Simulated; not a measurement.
## Single-point calculation of Rb2Si

System: Rb2Si (3 atoms in the cell).
Method: DFT PBE, scalar-relativistic, plane waves, PAW, no spin polarisation.

The structure was built on a prototype by a generator; it need not be a known phase. It belongs to a series of runs on one base structure; here: anti-CaC2 type (I4/mmm, No. 139). Figures and captions count atoms from 1; the log counts them from 0 in places.

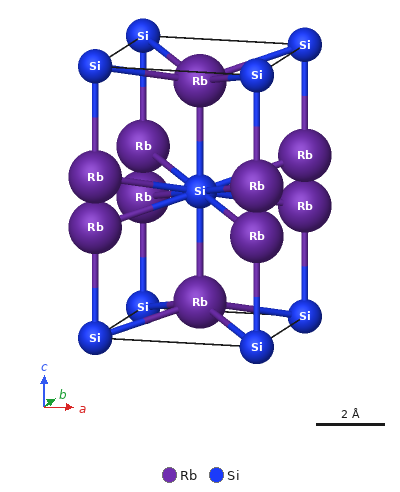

**Figure 1.** The input geometry (ball-and-stick view of the cell 2 times as large as that of the calculation, set on its symmetry axes, seen slightly off an axis).

### Input
```yaml
crystal:
  lattice:
    - [-2.4969361087, 2.4969361087, 4.0952319727]
    - [2.4969361087, -2.4969361087, 4.0952319727]
    - [2.4969361087, 2.4969361087, -4.0952319727]
  atoms:
    - { symbol: Rb, position: [0.593, 0.593, 0.0] }
    - { symbol: Rb, position: [0.407, 0.407, 0.0] }
    - { symbol: Si, position: [0.0, 0.0, 0.0] }
basis:
  ecutwfc: 420
kpoints:
  mp_grid: { grid: [6, 6, 6] }
hamiltonian:
  xc: pbe
scf:
  occupations: { method: gaussian, width: 0.1 }
  lower_state_search: "off"
output:
  forces: true
  stress: true
  eigenvalues: true
```

Machine: 1 thread of Intel Xeon (Sapphire Rapids), 176 GiB of memory available, shared host.

Run as:
```bash
dft run input.yaml --threads 1 --pin off --max-ram 2560MiB --backend cpu --events-out ev --progress --plain --runs-dir out
```

### Log
```
Engine: dft, x86_64-unknown-linux-gnu
Pseudopotentials: kind: paw
Pseudopotential: Rb, paw, valence charge 9, recommended cutoff 420 eV (normal), Rb.paw
Pseudopotential: Si, paw, valence charge 4, recommended cutoff 420 eV (normal), Si.paw
Functional definition: PBE
  parameter kappa = 0.804
  parameter beta = 0.06672455060314922
  exchange = pbe_x(kappa = kappa, mu = beta*pi^2/3)
  correlation = pbe_c(beta = beta)
Crystal: 3 atoms, lattice volume = 102.130 Å³
Basis set: ecut = 420 eV, 1977 PW (Γ), exchange–correlation on 80×80×80 points (8 copies of the dense FFT grid, shifted against one another)
Bands: 15, of which v1, the nominal top of the filled ones, is band 11 counted from 1 (10 counted from 0)
Symmetry: 16 space group operations
Space group: I4/mmm (ITA 139), of the structure as read, at distance tolerance 4.7e-5 Å
k-points: 30 of 216
Non-local potential: Rb, projectors of the file, l = 0: 3, l = 1: 2, l = 2: 2
Non-local potential: Si, projectors of the file, l = 0: 2, l = 1: 2, l = 2: 2
PAW form: soft (Blöchl's): semilocal exchange-correlation on the pseudo side does not see the compensation charge
PAW one-centre angular grid: Rb, 110 points (default); XC on 64 Gauss nodes
PAW one-centre angular grid: Si, 110 points (default); XC on 64 Gauss nodes
Initial density: superposition of atomic densities (neutral atoms: chi_scale 0, normalization atom), corrected by the library's trained network
Initial wavefunctions: pseudopotential atomic-orbital guess
Functional: x = pbe(κ = 0.804, μ = 0.2195149727645171), c = pbe(β = 0.06672455060314922)
SCF iter   1: F=—  HF=-7529.024553 eV  |F-HF|=—  |Δ(HF+E_count)|=         —  Δρ=5.70e-1  dr2=6.70e2  ethr=1.77e-3  ⟨swp⟩=22.3  Hψ=6759  notcnv=0
preconditioner: auto → LDOS  [metal: Δε(μ)=0.062 eV  Ē_g=10.541 eV  σ=0.100 eV  W_gap=0.34  n_scr=14 (ndim 8)  ℏωp=16.4 eV  f_vac=0.472  D(μ)=1.31/eV (n_scr^D=8)  β→1.0]
SCF iter   2: F=—  HF=-7191.687915 eV  |F-HF|=—  |Δ(HF+E_count)|=    3.37e2  Δρ=3.19e-1  dr2=1.57e2  ethr=1.77e-3  ⟨swp⟩=13.2  Hψ=4715  notcnv=0  defer=13
SCF iter   3: F=—  HF=-7138.169226 eV  |F-HF|=—  |Δ(HF+E_count)|=    5.35e1  Δρ=8.99e-2  dr2=1.15e1  ethr=1.77e-3  ⟨swp⟩=13.3  Hψ=4080  notcnv=0  defer=11
SCF iter   4: F=—  HF=-7135.203283 eV  |F-HF|=—  |Δ(HF+E_count)|=    2.97e0  Δρ=2.16e-2  dr2=7.87e-1  ethr=1.77e-3  ⟨swp⟩=7.5  Hψ=2007  notcnv=0  defer=8
SCF iter   5: F=—  HF=-7135.090099 eV  |F-HF|=—  |Δ(HF+E_count)|=   1.13e-1  Δρ=5.86e-3  dr2=2.39e-2  ethr=1.77e-3  ⟨swp⟩=5.4  Hψ=1384  notcnv=0  defer=8
SCF iter   6: F=—  HF=-7135.129800 eV  |F-HF|=—  |Δ(HF+E_count)|=   3.97e-2  Δρ=1.75e-3  dr2=4.55e-3  ethr=1.08e-4  ⟨swp⟩=2.7  Hψ=768  notcnv=0  defer=6
SCF iter   7: F=—  HF=-7135.132424 eV  |F-HF|=—  |Δ(HF+E_count)|=   2.62e-3  Δρ=2.48e-4  dr2=9.79e-5  ethr=2.07e-5  ⟨swp⟩=2.6  Hψ=683  notcnv=0  defer=4
SCF iter   8: F=—  HF=-7135.132512 eV  |F-HF|=—  |Δ(HF+E_count)|=   8.77e-5  Δρ=5.30e-5  dr2=5.03e-6  ethr=4.45e-7  ⟨swp⟩=3.0  Hψ=880  notcnv=0  defer=3
SCF iter   9: F=-7135.132512 eV  HF=-7135.132512 eV  |F-HF|=1.27e-8  |Δ(HF+E_count)|=   8.61e-7  Δρ=7.37e-6  dr2=8.70e-8  ethr=4.55e-10  ⟨swp⟩=13.0  Hψ=4695  notcnv=0
SCF 1 converged in 9 iterations: F = -7135.132512 eV  dr2 = 8.70e-8
  greatest PAW one-centre occupation: 0.979 electrons in one spin orbital (limit 2), on the Rb atom at site 1 (counted from 0), in its partial waves of l = 0
```

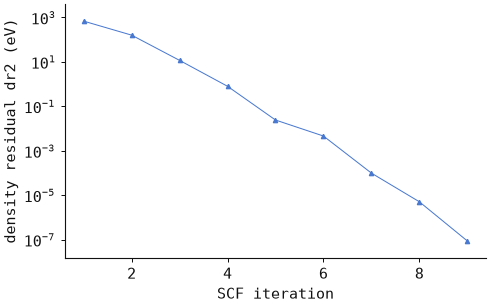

**Figure 2.** Convergence of the self-consistent field: density residual dr2 against the SCF iteration. The residual falls at every step.

```
SCF converged after 9 iterations
Free energy (F): -7135.132512 eV
Harris-Foulkes:  -7135.132512 eV  (|F-HF|=1.27e-8)
Internal energy: -7135.124577 eV  (E = F + TS)
E sigma→0 (E₀):  -7135.128545 eV
Entropy (-TS):   -0.007935 eV (-2.645 meV/atom)
Fermi energy:    5.198788 eV
--- Per-component energies (eV) ---
  E_band       = -185.208158
  E_kinetic    = 469.499561
  E_local      = -1527.316776  (includes V_loc(G=0)·N_el)
  E_nonlocal   = 391.953843
  E_hartree    = 446.034347
  E_xc         = -325.837661
  E_vxc        = -332.798149  (∫ρ·V_xc dr)
  E_paw        = -5752.097162  (= ΣΔE_a)
  E_vpaw       = -78.617882  (= ΣTr[D̂ρ^β])
  E_aug_tail   = 0.000006  (compensation charges beyond the density's cutoff)
  E_ewald      = -837.360735
  E_smearing   = -0.007935  (= −TS)
  E_closure    = -0.000000  (closes the sum)
  Σ components = -7135.132512   (vs F -7135.132512, Δ=0.00e0)
--- Forces (eV/Å), atoms counted from 1 ---
  atom   1  Rb     0.00000000    -0.00000000   105.44167936
  atom   2  Rb    -0.00000000     0.00000000  -105.44167936
  atom   3  Si    -0.00000000    -0.00000000     0.00000000
  max |Σ_I F_I| component: 1.42e-14 eV/Å
--- Stress (GPa, compression-positive) ---
       -5.970921       0.000000       0.000000
        0.000000      -5.970921      -0.000000
        0.000000       0.000000     246.704547
  P = ⅓ Tr σ = 78.2542 GPa (782.542 kbar)
--- Band table (eV; the first three rows and the last of 30) ---
  k-point 0: bands = ["-33.7490", "-20.5293", "-13.0372", "-12.8069", "-12.8069", "-5.1038", "-5.1038", "-1.2746", "2.4266", "5.9376", "5.9376", "6.3070", "6.6817", "6.9668", "7.2882"]
  k-point 1: bands = ["-33.7487", "-20.5326", "-13.0259", "-12.8176", "-12.8116", "-5.1217", "-5.0713", "-1.1240", "2.4052", "4.3061", "5.4299", "6.9607", "6.9883", "7.6116", "8.4430"]
  k-point 2: bands = ["-33.7480", "-20.5391", "-12.9968", "-12.8435", "-12.8210", "-5.1572", "-5.0020", "-0.9516", "2.3291", "3.7838", "5.1168", "6.8003", "7.0323", "8.1342", "8.5921"]
  k-point 29: bands = ["-33.7476", "-20.5606", "-12.9328", "-12.8326", "-12.8326", "-4.9582", "-4.9582", "-1.2764", "1.9087", "5.3702", "5.3702", "5.7754", "5.7937", "7.2455", "7.8400"]
```

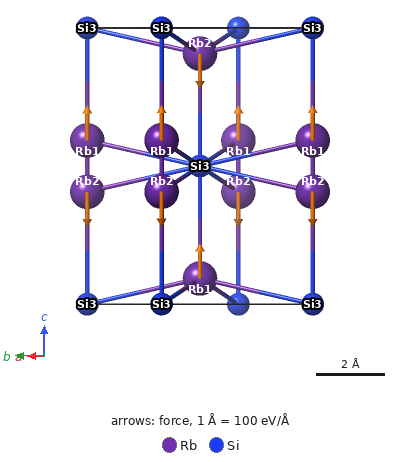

**Figure 3.** Forces on the atoms as orange arrows (ball-and-stick view of the cell 2 times as large as that of the calculation, set on its symmetry axes, seen at an oblique angle; atoms are numbered from 1 in the order of the input). The largest act on Rb1, Rb2 (105.44 eV/Å). The geometry is not a stationary point of this energy.

### Summary

- outcome: converged
- space group (tolerance 0.01 Å): I4/mmm (139)
- electrons treated: 22
- free energy: −7135.1325 eV
- Fermi energy: 5.199 eV
- gap on the k-point mesh: none (metallic)
- pressure: 78.25 GPa
- largest force (length of the vector): 105.442 eV/Å
- wall time: 4.1 s
- peak memory: 0.41 GiB
